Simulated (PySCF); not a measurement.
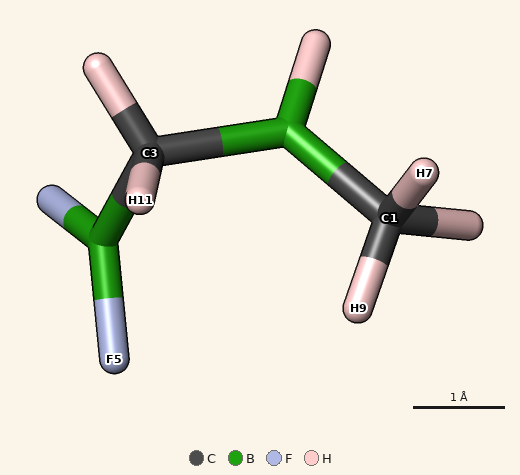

**Figure 1.** The structure as given in the input (stick view, seen at a tilt; atoms are numbered from 1 in the order of the input). Bond lengths as drawn: B–C 1.56 to 1.57 Å, B–F 1.32 Å, B–H 1.21 Å and C–H 1.10 to 1.11 Å.

Excited-state calculation, with input and output: C2H6B2F2

- system: C2H6B2F2, SMILES CBCB(F)F
- method: TDDFT PBE0/def2-TZVPD, vertical, gas phase, core orbitals frozen in the response (PySCF 2.14.0)

The geometry comes from this level: PBE0-D3(BJ)/def2-SVP.

Output
```
coarse grid: 10240 points
cycle   1  E = -329.0282284960  dE =  4.626e-01  |g| = 7.231e-01  |ddm| = 2.750e+00
cycle   2  E = -328.9756039612  dE =  5.262e-02  |g| = 9.645e-01  |ddm| = 1.136e+00
cycle   3  E = -329.1224651261  dE = -1.469e-01  |g| = 7.693e-02  |ddm| = 5.304e-01
cycle   4  E = -329.1235186090  dE = -1.053e-03  |g| = 2.866e-02  |ddm| = 6.994e-02
cycle   5  E = -329.1236954049  dE = -1.768e-04  |g| = 2.862e-03  |ddm| = 2.382e-02
cycle   6  E = -329.1236974938  dE = -2.089e-06  |g| = 7.330e-04  |ddm| = 4.143e-03
final grid: 100272 points
cycle   7  E = -329.1189579690  dE = -1.351e-04  |g| = 7.270e-03  |ddm| = 1.651e-01
cycle   8  E = -329.1189556335  dE =  2.335e-06  |g| = 7.860e-03  |ddm| = 1.255e-02
cycle   9  E = -329.1189694564  dE = -1.382e-05  |g| = 3.994e-04  |ddm| = 5.440e-03
cycle  10  E = -329.1189694660  dE = -9.528e-09  |g| = 3.350e-04  |ddm| = 4.762e-04
cycle  11  E = -329.1189694836  dE = -1.761e-08  |g| = 4.105e-05  |ddm| = 1.940e-04
cycle  12  E = -329.1189694839  dE = -2.974e-10  |g| = 1.065e-05  |ddm| = 4.456e-05
```

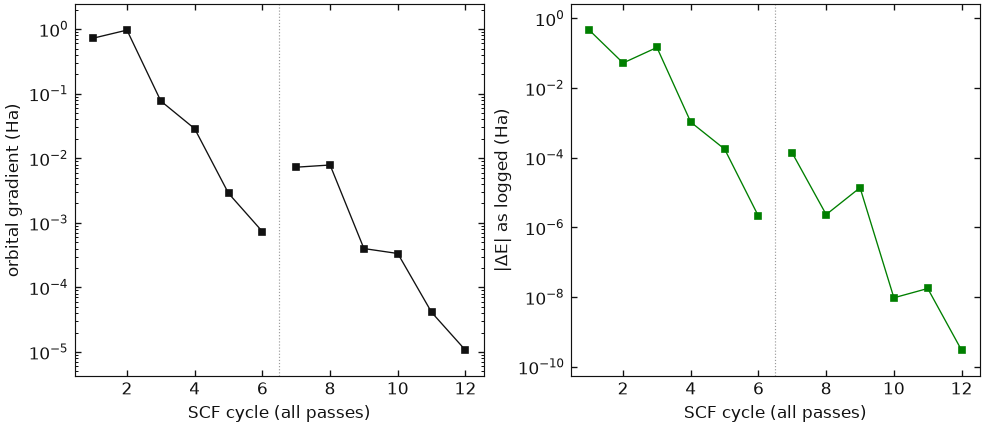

**Figure 2.** Convergence of the self-consistent field: orbital gradient and size of the energy change against the SCF cycle. The dotted line marks the change from a coarse to the final integration grid. The first 6 cycles use a coarse grid, the final grid takes over at cycle 7, and the field converges after 12 cycles in all.

```
converged SCF energy = -329.1189694839

Static polarisability (au): isotropic 53.391, principal 47.209 52.260 60.705

Singlet excitations
state   eV       nm        f      main configurations
  1   5.8694    211.2   0.00369   H->L 0.96
  2   6.2225    199.3   0.00796   H-1->L 0.95
  3   7.7290    160.4   0.08889   H-2->L 0.95
  4   8.0253    154.5   0.00157   H->L+1 0.90
  5   8.2873    149.6   0.05992   H-1->L+1 0.89
  6   8.3694    148.1   0.00516   H-3->L 0.83
  7   8.4681    146.4   0.07573   H->L+2 0.79
  8   8.7712    141.4   0.02387   H-1->L+2 0.77
  9   8.8273    140.5   0.00382   H->L+3 0.69, H-4->L 0.09
 10   8.8896    139.5   0.03771   H-5->L 0.45, H-4->L 0.42

Triplet excitations (Tamm-Dancoff, eV): 5.2219 5.5910 6.9600 7.8240
```

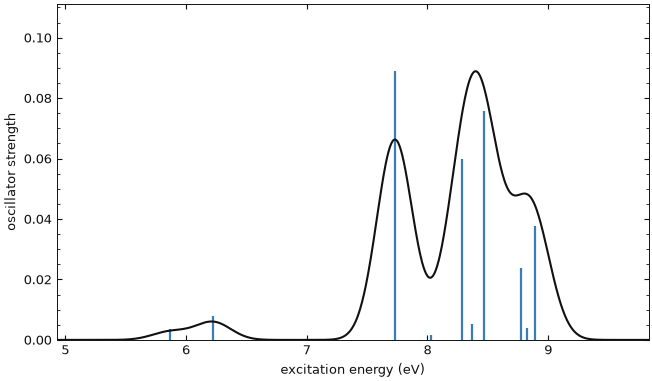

**Figure 3.** Computed excitations as sticks (degenerate states added up, dark ones marked on the axis), with a Gaussian envelope of 0.35 eV full width at half maximum, scaled to the tallest. Of the 10 states the lowest lies at 5.87 eV (f = 0.004); the strongest line is at 7.73 eV, or 160 nm (f = 0.089).

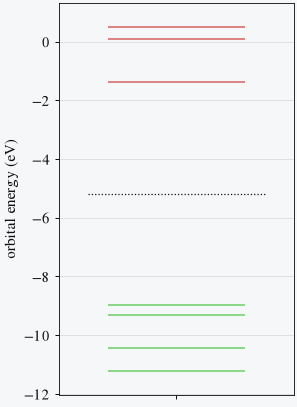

**Figure 4.** Orbital energies near the frontier; the dotted line parts filled from empty levels, and levels within 0.02 eV of each other stand side by side. Highest filled −8.99 eV, lowest empty −1.36 eV, 7.63 eV apart.

The run was set up as follows.

Input file
```
{"job": {"kind": "uv", "xc": "PBE0", "basis": "def2-TZVPD"}, "charge": 0, "multiplicity": 1}
C      1.597332    -0.180203     0.623661
B      0.614094    -0.109662    -0.585019
C     -0.736425     0.686589    -0.520017
B     -1.786803    -0.304222     0.061317
F     -1.932088    -0.477721     1.365171
F     -2.556293    -1.051202    -0.709859
H      2.349555     0.610689     0.425298
H      2.165830    -1.120463     0.681617
H      1.144829     0.050107     1.600033
H      0.894782    -0.680504    -1.618993
H     -0.656248     1.525650     0.190022
H     -1.067383     1.017580    -1.514664
```

The first line tells a small driver script what to run in PySCF; the rest is the geometry in Å.

Launched with:
```bash
OMP_NUM_THREADS=1 python <driver script> task.json out
```

Results in brief

```csv
quantity,value
outcome,converged
total energy,−329.118969 hartree
HOMO,−8.99 eV
LUMO,−1.36 eV
dipole moment,1.79 D
mean polarisability,53.39 a.u.
lowest singlet excitation,5.87 eV
hardware,"1 CPU thread, shared host"
wall time,56 s
peak memory,1 GiB
```

Hardware used: one thread of Arm Neoverse V1. The machine was shared with other jobs.
